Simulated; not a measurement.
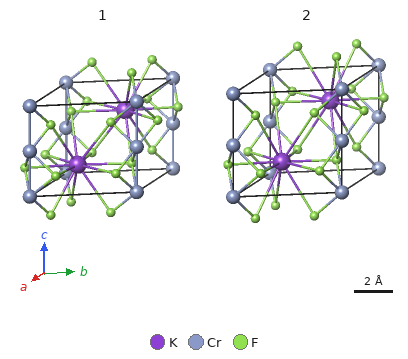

Two geometries of a crystal of KCrF3 (built on the hexagonal perovskite (2H) type) (coarse preliminary run), drawn at one scale. One is the start of a relaxation, the other its converged end. The picture is a ball-and-stick view of the cell of the calculation, seen slightly off an axis.

Method: DFT PBE, scalar-relativistic, plane waves, PAW. Set-up: plane-wave cutoff 420 eV; k-point mesh 6 × 6 × 4; occupations gaussian; smearing width 0.1 eV; collinear spin; cell and atoms relaxed; force threshold 0.04 eV/Å; at most 70 steps.

Q: Which geometry has the lower energy?

A: Structure 2 is the relaxed one. Case: hexagonal perovskite (2H) type (P6_3/mmc, No. 194). The energy falls by 1.936 eV per cell of the calculation in 10 accepted moves (13 points after the start). Largest force component: 2.7 eV/Å at the start, 0.01 eV/Å at the end. The pressure goes from 16.87 to 0.08 GPa. The line search rejected the trial step at point 4 of the run. The SCF was repeated twice at an unchanged geometry on a basis and grid sized afresh for the cell, which shifted the energy by 0.168 eV per cell of the calculation at most. The largest moves relative to the cell, 0.064 Å, are those of F atoms. K and Cr stay in place. The volume changes by +17.9 %, with a = b 5.818 → 5.912 Å (+1.6 %), c 4.971 → 5.675 Å (+14.2 %). Near-neighbour distances that change, for instance: Cr–Cr 2.485 → 2.837 Å, F–K 3.121 → 3.389 Å, Cr–F 1.926 → 2.108 Å, F–K 2.917 → 2.960 Å. Among the angles between lasting bonds that change: Cr–F–Cr 80.4° → 84.6°, F–Cr–F 97.2° → 100.3°, F–Cr–F 82.8° → 79.7°. The space group stays P6_3/mmc (No. 194). The run may lie on a higher electronic state than the lowest, so the end point isn't shown to be the ground-state structure.

The PBE cell relaxation behind this (10 atoms in its input) took 7.4 min of wall time on one thread of Arm Neoverse V2, with a peak memory of 1.1 GiB. Launch command: `dft run input.yaml --threads 1 --pin off --max-ram 2560MiB --backend cpu --events-out ev --progress --plain --runs-dir out`. The host was shared, and the program was a development build.
